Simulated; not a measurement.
# PdWSe3: what a guessed cell relaxes into, part 2 of 3

Aim: relax a trial structure of PdWSe3 and see where it ends.

DFT PBE, scalar-relativistic, plane waves, PAW. Earlier steps stand in the parts before.

## 4. Coarse relaxation

The input, input.yaml:

```yaml
crystal:
  lattice:
    - [4.95321868, 0.0, 0.0]
    - [-2.47660934, 4.28961321, 0.0]
    - [0.0, 0.0, 6.55768188]
  atoms:
    - { symbol: Pd, position: [0.0, 0.0, 0.5], spin: 1.0 }
    - { symbol: W, position: [0.0, 0.0, 0.0] }
    - { symbol: Se, position: [0.5, 0.0, 0.5] }
    - { symbol: Se, position: [0.0, 0.5, 0.5] }
    - { symbol: Se, position: [0.5, 0.5, 0.5] }
basis:
  ecutwfc: 420
kpoints:
  mp_grid: { grid: [6, 6, 4] }
hamiltonian:
  xc: pbe
scf:
  occupations: { method: gaussian, width: 0.1 }
  lower_state_search: "off"
output:
  forces: true
  stress: true
  eigenvalues: true
  populations: true
magnetization:
  spin_polarized: true
relax:
  adjacent_minimum: "off"
  f_tol: 0.04
  max_steps: 70
  cell: { stress_tol: 0.4 }
```

On the command line:

```
$ dft run input.yaml --threads 1 --pin off --max-ram 2560MiB --backend cpu --events-out ev --progress --plain --runs-dir out
```

Output:

```text
Warning: RAYON_NUM_THREADS=1 ignored (pool sized by the plan → 1); use --threads N
Engine: dft, aarch64-unknown-linux-gnu
Pseudopotentials: kind: paw
Pseudopotential: Pd, paw, valence charge 18, recommended cutoff 420 eV (normal), Pd.paw
Pseudopotential: W, paw, valence charge 14, recommended cutoff 420 eV (normal), W.paw
Pseudopotential: Se, paw, valence charge 16, recommended cutoff 420 eV (normal), Se.paw
Functional definition: PBE
  parameter kappa = 0.804
  parameter beta = 0.06672455060314922
  exchange = pbe_x(kappa = kappa, mu = beta*pi^2/3)
  correlation = pbe_c(beta = beta)
Crystal: 5 atoms, lattice volume = 139.334 Å³
Basis set: ecut = 420 eV, 2703 PW (Γ), exchange–correlation on 72×72×90 points (8 copies of the dense FFT grid, shifted against one another)
Bands: 49, of which v1, the nominal top of the filled ones, is band 40 counted from 1 (39 counted from 0)
Symmetry: 24 space group operations
Space group: P6/mmm (ITA 191), of the structure as read, at distance tolerance 5.2e-5 Å
Magnetic group: BNS 191.233 (UNI 1463), of the structure as read, at distance tolerance 5.2e-5 Å
k-points: 21 of 144
Non-local potential: Pd, projectors of the file, l = 0: 2, l = 1: 2, l = 2: 2, l = 3: 1
Non-local potential: W, projectors of the file, l = 0: 3, l = 1: 2, l = 2: 2, l = 3: 1
Non-local potential: Se, projectors of the file, l = 0: 2, l = 1: 2, l = 2: 3, l = 3: 1
PAW form: soft (Blöchl's): semilocal exchange-correlation on the pseudo side does not see the compensation charge
PAW one-centre angular grid: Pd, 590 points (default); XC on 64 Gauss nodes
PAW one-centre angular grid: W, 590 points (default); XC on 64 Gauss nodes
PAW one-centre angular grid: Se, 590 points (default); XC on 64 Gauss nodes
Initial density: superposition of atomic densities (chi_scale 0.1, normalization cell)
Starting moments: Σ|m| = 1 μB on 1 of 5 sites
Initial wavefunctions: pseudopotential atomic-orbital guess
Functional: x = pbe(κ = 0.804, μ = 0.2195149727645171), c = pbe(β = 0.06672455060314922)
SCF iter   1: F=—  HF=-33756.016172 eV  |F-HF|=—  |Δ(HF+E_count)|=         —  Δρ=8.24e-2 (↑8.24e-2 ↓8.11e-2)  dr2=8.69e1  dr2_m=9.07e-2  M=1.098 μB ∫|m|=1.355 μB  β_m=1.00  ethr=3.10e-3  ⟨swp⟩=6.4  Hψ=7328  notcnv=0
preconditioner: auto → none  [metal: Δε(μ)=0.007 eV  Ē_g=7.154 eV  σ=0.100 eV  W_gap=0.04  n_scr=34 (ndim 8)  ℏωp=18.3 eV  f_vac=0.197  D(μ)=18.18/eV (n_scr^D=286)  sad-step TF]
SCF iter   2: F=—  HF=-33753.958372 eV  |F-HF|=—  |Δ(HF+E_count)|=    2.06e0  Δρ=5.35e-2 (↑3.34e-2 ↓5.35e-2)  dr2=2.34e1  dr2_m=5.90e-1  M=-0.096 μB ∫|m|=0.298 μB  β_m=0.30  ethr=3.10e-3  ⟨swp⟩=3.1  Hψ=4984  notcnv=0  defer=73
SCF iter   3: F=—  HF=-33753.965927 eV  |F-HF|=—  |Δ(HF+E_count)|=   7.56e-3  Δρ=4.58e-2 (↑3.30e-2 ↓4.58e-2)  dr2=3.10e1  dr2_m=3.01e-1  M=-0.363 μB ∫|m|=0.647 μB  β_m=0.30  ethr=3.10e-3  ⟨swp⟩=3.0  Hψ=3695  notcnv=0  defer=52
SCF iter   4: F=—  HF=-33752.572455 eV  |F-HF|=—  |Δ(HF+E_count)|=    1.39e0  Δρ=2.37e-2 (↑1.91e-2 ↓2.37e-2)  dr2=4.19e0  dr2_m=2.02e-1  M=-0.657 μB ∫|m|=0.781 μB  β_m=0.30  ethr=3.10e-3  ⟨swp⟩=2.4  Hψ=2973  notcnv=0  defer=98
SCF iter   5: F=—  HF=-33752.310865 eV  |F-HF|=—  |Δ(HF+E_count)|=   2.62e-1  Δρ=2.03e-2 (↑1.54e-2 ↓2.03e-2)  dr2=3.05e-1  dr2_m=3.65e-1  M=-1.467 μB ∫|m|=1.682 μB  β_m=0.30  ethr=3.10e-3  ⟨swp⟩=2.3  Hψ=2952  notcnv=0  defer=59
SCF iter   6: F=—  HF=-33752.467307 eV  |F-HF|=—  |Δ(HF+E_count)|=   1.56e-1  Δρ=2.41e-2 (↑2.41e-2 ↓2.35e-2)  dr2=8.37e-2  dr2_m=7.13e-1  M=-2.586 μB ∫|m|=2.702 μB  β_m=0.30  ethr=3.81e-4  ⟨swp⟩=2.0  Hψ=2835  notcnv=0  defer=67
SCF iter   7: F=—  HF=-33752.831783 eV  |F-HF|=—  |Δ(HF+E_count)|=   3.64e-1  Δρ=2.92e-2 (↑2.53e-2 ↓2.92e-2)  dr2=1.13e-1  dr2_m=9.35e-1  M=-3.418 μB ∫|m|=3.717 μB  β_m=0.30  ethr=1.05e-4  ⟨swp⟩=2.0  Hψ=3261  notcnv=0  defer=68
SCF iter   8: F=—  HF=-33753.283173 eV  |F-HF|=—  |Δ(HF+E_count)|=   4.51e-1  Δρ=3.12e-2 (↑2.32e-2 ↓3.12e-2)  dr2=4.37e-1  dr2_m=9.27e-1  M=-4.082 μB ∫|m|=4.509 μB  β_m=0.30  ethr=1.05e-4  ⟨swp⟩=1.7  Hψ=2498  notcnv=0  defer=68
SCF iter   9: F=—  HF=-33753.781017 eV  |F-HF|=—  |Δ(HF+E_count)|=   4.98e-1  Δρ=2.01e-2 (↑2.01e-2 ↓1.16e-2)  dr2=1.57e0  dr2_m=2.15e-1  M=-4.010 μB ∫|m|=4.025 μB  β_m=0.30  ethr=1.05e-4  ⟨swp⟩=3.0  Hψ=4224  notcnv=0  defer=76
SCF iter  10: F=—  HF=-33753.808611 eV  |F-HF|=—  |Δ(HF+E_count)|=   2.76e-2  Δρ=2.27e-2 (↑1.60e-2 ↓2.27e-2)  dr2=2.12e-1  dr2_m=4.71e-1  M=-4.591 μB ∫|m|=4.943 μB  β_m=0.30  ethr=1.05e-4  ⟨swp⟩=2.9  Hψ=4240  notcnv=0  defer=86
Mixer restart at iter 10: flushing history
spin-set hold released at iteration 10 (site moments contracting): the magnetisation degrees of freedom join the quasi-Newton model from the next iteration; the mixer history was flushed
SCF iter  11: F=—  HF=-33754.057542 eV  |F-HF|=—  |Δ(HF+E_count)|=   2.49e-1  Δρ=1.28e-2 (↑1.28e-2 ↓8.20e-3)  dr2=6.02e-1  dr2_m=1.18e-1  M=-4.610 μB ∫|m|=4.655 μB  β_m=0.30  ethr=1.05e-4  ⟨swp⟩=2.1  Hψ=3477  notcnv=0  defer=86
SCF iter  12: F=—  HF=-33754.204534 eV  |F-HF|=—  |Δ(HF+E_count)|=   1.47e-1  Δρ=2.18e-2 (↑1.00e-2 ↓2.18e-2)  dr2=1.18e0  dr2_m=2.92e-1  M=-4.958 μB ∫|m|=5.244 μB  β_m=0.08  ethr=1.05e-4  ⟨swp⟩=2.1  Hψ=3228  notcnv=0  defer=94
SCF iter  13: F=—  HF=-33754.164831 eV  |F-HF|=—  |Δ(HF+E_count)|=   3.97e-2  Δρ=1.12e-2 (↑8.44e-3 ↓1.12e-2)  dr2=3.56e-2  dr2_m=1.20e-1  M=-4.860 μB ∫|m|=5.184 μB  β_m=0.09  ethr=1.05e-4  ⟨swp⟩=2.0  Hψ=3025  notcnv=0  defer=93
SCF iter  14: F=—  HF=-33754.285722 eV  |F-HF|=—  |Δ(HF+E_count)|=   1.21e-1  Δρ=4.84e-3 (↑3.48e-3 ↓4.84e-3)  dr2=8.44e-3  dr2_m=2.11e-2  M=-4.906 μB ∫|m|=5.275 μB  β_m=0.58  ethr=4.46e-5  ⟨swp⟩=2.0  Hψ=3401  notcnv=0  defer=90
SCF iter  15: F=—  HF=-33754.325890 eV  |F-HF|=—  |Δ(HF+E_count)|=   4.02e-2  Δρ=1.61e-3 (↑1.02e-3 ↓1.61e-3)  dr2=4.40e-3  dr2_m=1.82e-3  M=-4.923 μB ∫|m|=5.360 μB  β_m=0.65  ethr=1.06e-5  ⟨swp⟩=2.2  Hψ=3399  notcnv=0  defer=90
SCF iter  16: F=—  HF=-33754.328844 eV  |F-HF|=—  |Δ(HF+E_count)|=   2.95e-3  Δρ=9.27e-4 (↑6.00e-4 ↓9.27e-4)  dr2=8.33e-4  dr2_m=6.43e-4  M=-4.923 μB ∫|m|=5.374 μB  β_m=0.73  ethr=5.50e-6  ⟨swp⟩=2.0  Hψ=2469  notcnv=0  defer=90
SCF iter  17: F=—  HF=-33754.330402 eV  |F-HF|=—  |Δ(HF+E_count)|=   1.56e-3  Δρ=3.27e-4 (↑2.49e-4 ↓3.27e-4)  dr2=5.81e-4  dr2_m=2.52e-5  M=-4.926 μB ∫|m|=5.393 μB  β_m=0.61  ethr=1.04e-6  ⟨swp⟩=2.1  Hψ=3395  notcnv=0  defer=90
SCF iter  18: F=—  HF=-33754.330348 eV  |F-HF|=—  |Δ(HF+E_count)|=   5.34e-5  Δρ=1.58e-4 (↑1.17e-4 ↓1.58e-4)  dr2=2.96e-5  dr2_m=1.88e-5  M=-4.930 μB ∫|m|=5.395 μB  β_m=0.77  ethr=7.26e-7  ⟨swp⟩=2.0  Hψ=2506  notcnv=0  defer=91
SCF iter  19: F=—  HF=-33754.330393 eV  |F-HF|=—  |Δ(HF+E_count)|=   4.43e-5  Δρ=2.27e-5 (↑1.22e-5 ↓2.27e-5)  dr2=8.74e-7  dr2_m=3.30e-7  M=-4.931 μB ∫|m|=5.399 μB  β_m=0.75  ethr=3.70e-8  ⟨swp⟩=2.2  Hψ=3481  notcnv=0  defer=93
SCF iter  20: F=—  HF=-33754.330393 eV  |F-HF|=—  |Δ(HF+E_count)|=   1.78e-7  Δρ=6.75e-6 (↑6.05e-6 ↓6.75e-6)  dr2=1.57e-7  dr2_m=2.86e-8  M=-4.932 μB ∫|m|=5.400 μB  β_m=0.72  ethr=1.09e-9  ⟨swp⟩=2.0  Hψ=3438  notcnv=0  defer=93
iter 21 did not close the SCF: its close was put off until two iterations running show no level that it waits for move by more than its bar (scf_convergence_deferred on its scf_iter line)
SCF iter  21: F=-33754.330393 eV  HF=-33754.330393 eV  |F-HF|=2.42e-9  |Δ(HF+E_count)|=   8.95e-8  Δρ=1.57e-6 (↑1.49e-6 ↓1.57e-6)  dr2=5.12e-9  dr2_m=2.27e-9  M=-4.932 μB ∫|m|=5.400 μB  β_m=0.82  ethr=1.25e-10  ⟨swp⟩=10.6  Hψ=8175  notcnv=0
iter 22 did not close the SCF: its close was put off until two iterations running show no level that it waits for move by more than its bar (scf_convergence_deferred on its scf_iter line)
SCF iter  22: F=-33754.330393 eV  HF=-33754.330393 eV  |F-HF|=5.42e-8  |Δ(HF+E_count)|=   1.39e-8  Δρ=2.97e-6 (↑4.06e-7 ↓2.97e-6)  dr2=5.78e-8  dr2_m=2.51e-9  M=-4.932 μB ∫|m|=5.400 μB  β_m=0.82  ethr=6.39e-12  ⟨swp⟩=2.0  Hψ=5625  notcnv=0
SCF iter  23: F=-33754.330393 eV  HF=-33754.330393 eV  |F-HF|=1.36e-9  |Δ(HF+E_count)|=   5.56e-9  Δρ=4.10e-7 (↑3.29e-7 ↓4.10e-7)  dr2=1.51e-9  dr2_m=6.17e-11  M=-4.932 μB ∫|m|=5.400 μB  ethr=6.39e-12  ⟨swp⟩=2.0  Hψ=5491  notcnv=0
SCF 1 converged in 23 iterations: F = -33754.330393 eV  dr2 = 1.51e-9
relax step   1: F+E_penalty+E_count = -33754.33039292 eV  Δ(F+E_penalty+E_count) = +0.000e0 eV  max|allowed force component| = 9.992e-31 eV/Å  Δτ_max = 0.0000 Å  P = +16.768 GPa  Ω = 139.334 Å³  (23 SCF iters, dr2 threshold 1.00e-7 eV, accepted)
[... from here on, the SCF cycles and remarks between the steps are left out ...]
relax step   2: F+E_penalty+E_count = -33756.10651695 eV  Δ(F+E_penalty+E_count) = -1.776e0 eV  max|allowed force component| = 1.459e-30 eV/Å  Δτ_max = 0.0000 Å  P = +5.845 GPa  Ω = 150.477 Å³  energy of the carried Pulay correction = -1.631e-3 eV  (11 SCF iters, dr2 threshold 5.00e-7 eV, accepted)
relax step   3: F+E_penalty+E_count = -33756.87356202 eV  Δ(F+E_penalty+E_count) = -7.670e-1 eV  max|allowed force component| = 1.119e-28 eV/Å  Δτ_max = 0.0000 Å  P = +1.407 GPa  Ω = 151.860 Å³  energy of the carried Pulay correction = -1.981e-3 eV  (11 SCF iters, dr2 threshold 5.00e-7 eV, accepted)
relax step   4: F+E_penalty+E_count = -33757.30697897 eV  Δ(F+E_penalty+E_count) = -4.334e-1 eV  max|allowed force component| = 7.783e-30 eV/Å  Δτ_max = 0.0000 Å  P = -0.078 GPa  Ω = 148.397 Å³  energy of the carried Pulay correction = -1.675e-3 eV  (11 SCF iters, dr2 threshold 5.00e-7 eV, accepted)
relax step   5: F+E_penalty+E_count = -33757.64359312 eV  Δ(F+E_penalty+E_count) = -3.366e-1 eV  max|allowed force component| = 4.593e-31 eV/Å  Δτ_max = 0.0000 Å  P = -0.398 GPa  Ω = 143.190 Å³  energy of the carried Pulay correction = -1.107e-3 eV  (11 SCF iters, dr2 threshold 5.00e-7 eV, accepted)
relax step   6: F+E_penalty+E_count = -33757.86146087 eV  Δ(F+E_penalty+E_count) = -2.179e-1 eV  max|allowed force component| = 2.285e-29 eV/Å  Δτ_max = 0.0000 Å  P = -0.508 GPa  Ω = 138.500 Å³  energy of the carried Pulay correction = -5.930e-4 eV  (12 SCF iters, dr2 threshold 5.00e-7 eV, accepted)
relax step   7: F+E_penalty+E_count = -33757.86596010 eV  Δ(F+E_penalty+E_count) = -4.499e-3 eV  max|allowed force component| = 1.104e-30 eV/Å  Δτ_max = 0.0000 Å  P = +0.656 GPa  Ω = 134.433 Å³  energy of the carried Pulay correction = -9.186e-5 eV  (11 SCF iters, dr2 threshold 5.00e-7 eV, accepted)
relax step   8: F+E_penalty+E_count = -33757.88318680 eV  Δ(F+E_penalty+E_count) = -1.723e-2 eV  max|allowed force component| = 4.670e-29 eV/Å  Δτ_max = 0.0000 Å  P = -0.064 GPa  Ω = 136.545 Å³  energy of the carried Pulay correction = -3.599e-4 eV  (11 SCF iters, dr2 threshold 5.00e-7 eV, accepted)
relax step   9: F+E_penalty+E_count = -33757.89446308 eV  Δ(F+E_penalty+E_count) = -1.128e-2 eV  max|allowed force component| = 2.945e-29 eV/Å  Δτ_max = 0.0000 Å  P = +0.135 GPa  Ω = 136.545 Å³  stress off target by 2.48e-1 GPa  SCF on the basis re-selected at this cell (its energy is not comparable with the rows above)  (8 SCF iters)
basis re-selected at this cell: Δ(F+E_penalty+E_count) = -1.128e-2 eV, ΔP = +0.199 GPa vs the last step (what re-selecting the basis moved, of the pressure what is left beyond the Pulay correction that the steps carried, after the strain that the cell walked since its last selection, with what the two solves' SCF thresholds leave and, on support functions, any second-order correction that the steps lacked; it is no measure of the basis error at this ecutwfc). The dense FFT grid was sized anew with the basis: this SCF ran on 40×40×36 points, the steps before it on 36×36×45, so part of this shift can come from that change (see relax.cell in the input reference). This SCF's stress stands 2.48e-1 GPa from its target on what of the cell is left free (relax.cell.stress_tol is 4.00e-1 GPa) and its largest allowed force component is 2.95e-29 eV/Å (relax.f_tol is 4.00e-2 eV/Å): within both
SCF converged after 8 iterations
Magnetization: -3.6771 μB (38.1614 up, 41.8386 down)
Absolute magnetization: 3.8984 μB (∫|ρ↑−ρ↓|, with the PAW one-centre terms)
Spin contamination: 0.2026 ħ² per cell (⟨S²⟩ above its minimum at these occupations)
Per-site moments (μB) at R_I (Å): [(-0.027798020834176464, 1.040295289449929), (-2.2151875503660126, 1.040295289449929), (0.024073348655885323, 1.1531470570971172), (0.024073348655884896, 1.1531470570971172), (0.024073348655884844, 1.1531470570971172)]
Free energy (F): -33757.894463 eV
Harris-Foulkes:  -33757.894463 eV  (|F-HF|=1.11e-8)
Internal energy: -33757.867832 eV  (E = F + TS)
E sigma→0 (E₀):  -33757.881147 eV
Entropy (-TS):   -0.026631 eV (-5.326 meV/atom)
Fermi energy:    8.449112 eV
--- Per-component energies (eV) ---
  E_band       = -1790.657940
  E_kinetic    = 1309.031554
  E_local      = -12960.958624  (includes V_loc(G=0)·N_el)
  E_nonlocal   = -1559.008494
  E_hartree    = 5980.620091
  E_xc         = -741.122900
  E_vxc        = -735.522908  (∫ρ·V_xc dr)
  E_paw        = -18050.998953  (= ΣΔE_a)
  E_vpaw       = 194.562001  (= ΣTr[D̂ρ^β])
  E_aug_tail   = -0.001597  (compensation charges beyond the density's cutoff)
  E_ewald      = -7735.428909
  E_smearing   = -0.026631  (= −TS)
  E_closure    = 0.000000  (closes the sum)
  Σ components = -33757.894463   (vs F -33757.894463, Δ=0.00e0)
--- Forces (eV/Å), atoms counted from 1 ---
  atom   1  Pd     0.00000000    -0.00000000     0.00000000
  atom   2  W      0.00000000     0.00000000     0.00000000
  atom   3  Se    -0.00000000    -0.00000000     0.00000000
  atom   4  Se    -0.00000000     0.00000000     0.00000000
  atom   5  Se    -0.00000000     0.00000000     0.00000000
  max |Σ_I F_I| component: 6.31e-29 eV/Å
--- Stress (GPa, compression-positive) ---
        0.247521       0.000000       0.000000
        0.000000       0.247521       0.000000
        0.000000       0.000000      -0.090432
  P = ⅓ Tr σ = 0.1349 GPa (1.349 kbar)
--- Band table (eV; the first three rows and the last of 42) ---
  k-point 0 ↑: bands = ["-76.8166", "-64.9810", "-42.7322", "-42.4840", "-42.4840", "-39.9765", "-39.9762", "-39.9762", "-39.9596", "-39.9596", "-39.9480", "-39.7634", "-39.7634", "-39.7597", "-39.7416", "-39.7328", "-39.7328", "-39.6860", "-39.6729", "-39.6729", "-29.2870", "-28.8127", "-28.8127", "-6.6716", "-3.4409", "-3.4409", "1.8170", "3.0414", "3.3116", "3.3116", "4.3484", "4.3484", "4.7608", "5.4067", "5.4067", "7.0076", "7.7899", "7.7899", "9.0242", "9.8900", "10.2173", "10.2173", "10.4725", "10.4725", "11.5639", "11.5639", "13.8436", "14.3400", "14.8192"]
[... 3 lines left out ...]
--- Relaxed structure (8 steps of the walk, 8 accepted, 1 SCFs on fresh bases) ---
  F+E_penalty+E_count = -33757.89446308 eV   max|allowed force component| = 2.945e-29 eV/Å   (the final SCF, on the basis selected at the relaxed cell)
  cell:  # Å, volume = 136.5447 Å³
    - [5.5910160344102655, 2.4534736467636182e-34, 0.0]
    - [-2.7955080172051328, 4.8419619187654215, 0.0]
    - [0.0, 0.0, 5.04385594884814]
  atoms:
    - { symbol: Pd, position: [1.0566354910642437e-35, 8.090907233586902e-36, 0.5] }
    - { symbol: W, position: [6.983788158855823e-36, 9.026272231689434e-36, 0.0] }
    - { symbol: Se, position: [0.5000000000000001, -3.13347274364348e-36, 0.5] }
    - { symbol: Se, position: [0.0, 0.5000000000000001, 0.5] }
    - { symbol: Se, position: [0.5000000000000001, 0.5000000000000001, 0.5] }
--- Löwdin populations: 5 sites ---
  site symbol       q [e]    m [muB]
     0     Pd     17.1244    -0.0116
     1      W     13.7571    -3.7363
     2     Se     16.2123     0.0418
     3     Se     16.2123     0.0418
     4     Se     16.2123     0.0418
  spilling = 0.006021 (of n_electrons = 80.000000)
```

Wall time 4.2 min (1 thread of Arm Neoverse V1, shared host); peak memory 0.57 GiB.

Step by step:

```csv
step,energy from step 1 (eV/cell),largest force component (eV/Å),pressure (GPa),volume (Å³)
1,0.0000,0.0000,16.77,139.33
2,-1.7761,0.0000,5.85,150.48
3,-2.5432,0.0000,1.41,151.86
4,-2.9766,0.0000,-0.08,148.40
5,-3.3132,0.0000,-0.40,143.19
6,-3.5311,0.0000,-0.51,138.50
7,-3.5356,0.0000,0.66,134.43
8,-3.5528,0.0000,-0.06,136.54
9,-3.5641,0.0000,0.13,136.54
```

Step 1 is the start. Step 9 repeats the geometry before it on a plane-wave basis chosen anew for that cell, so its energy need not be comparable with the rows above.

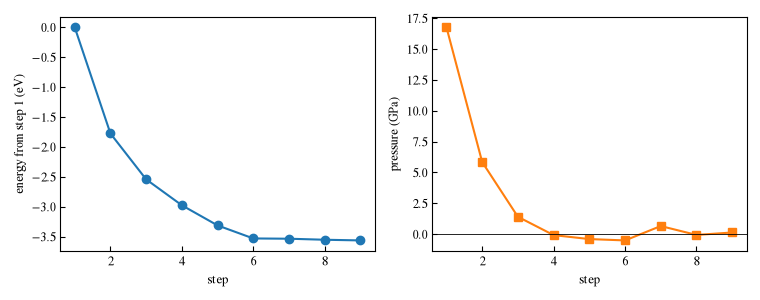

Energy and pressure along the relaxation.

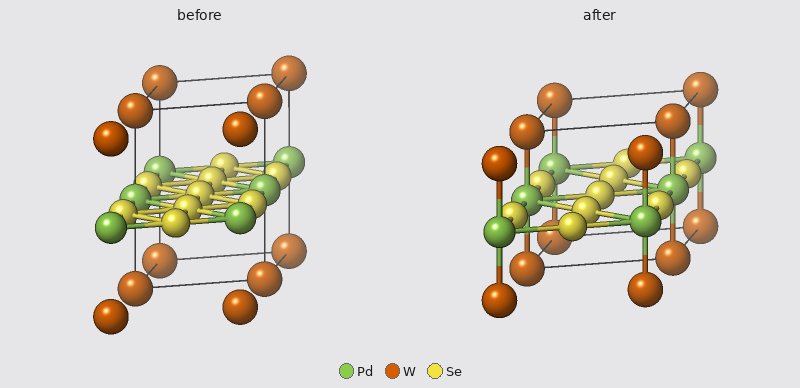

The structure before (left) and after (right) the relaxation, drawn at the same scale.

|  | before | after | change |
| --- | --- | --- | --- |
| a (Å) | 4.953 | 5.591 | +12.9 % |
| b (Å) | 4.953 | 5.591 | +12.9 % |
| c (Å) | 6.558 | 5.044 | -23.1 % |
| volume (Å³/atom) | 27.87 | 27.31 | -2.0 % |
| shortest distance (Å) | 2.477 | 2.522 | +1.8 % |
| space group (0.01 Å) | P6/mmm | P6/mmm | same |

Forces and stress were held to the start's 24 operations: a distortion of lower symmetry was not tested.

Per atom:

| atom | moment in the atom's sphere (μB) | Löwdin electrons |
| --- | --- | --- |
| Pd1 | -0.03 | 17.12 |
| W2 | -2.22 | 13.76 |
| Se3 | 0.02 | 16.21 |
| Se4 | 0.02 | 16.21 |
| Se5 | 0.02 | 16.21 |

The Löwdin counts miss 0.48 of the 80 electrons, which the atomic orbitals do not span, so they are no charges.

[end of part 2 of 3]
